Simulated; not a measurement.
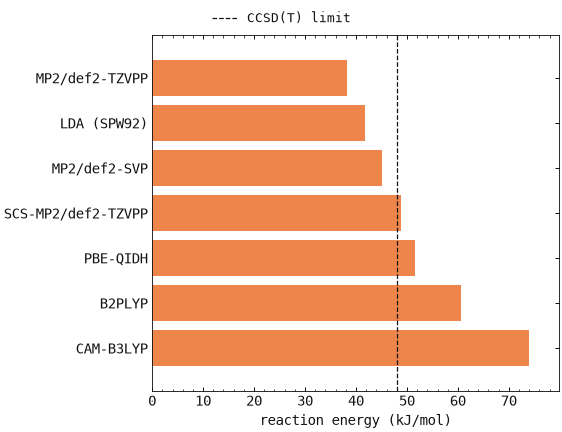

Electronic reaction energy of SnF₂ ([F][Sn][F]) [singlet] + C₂H₇N (CNC) → C₂H₆FNSn (C[N](C)[Sn][F]) [singlet] + HF (F) (SMILES in brackets) at several levels (functionals in def2-TZVPP unless a basis is named), isolated molecules at PBE0-D4 triple-zeta geometries, minima by their frequencies, no zero-point or thermal terms. The line is frozen-core CCSD(T) at the basis limit (MP2 extrapolated from triple and quadruple zeta, plus CCSD(T) less MP2 in a smaller set). PBE-QIDH and B2PLYP hold a correlation term that converges slowly with the basis, so part of the distance to the limit is basis error. No dispersion term is added to PBE-QIDH and B2PLYP. The distance of MP2/def2-TZVPP, MP2/def2-SVP and SCS-MP2/def2-TZVPP to the limit includes basis error. Core potentials past Kr.

Q: What range do the values span, the line included?

A: From 38.2 kJ/mol (MP2/def2-TZVPP) to 73.9 kJ/mol (CAM-B3LYP).

Q: Which level comes closest to the line (CCSD(T) limit), and which misses most?

A: Closest SCS-MP2/def2-TZVPP (48.8 kJ/mol), against 48.1 kJ/mol; farthest CAM-B3LYP (73.9 kJ/mol).

Note: outer-core shells are correlated without core-valence functions, which makes the correlated values less sure; spin-orbit coupling is left out, and with Sn it can shift these values; one conformer of each flexible molecule.
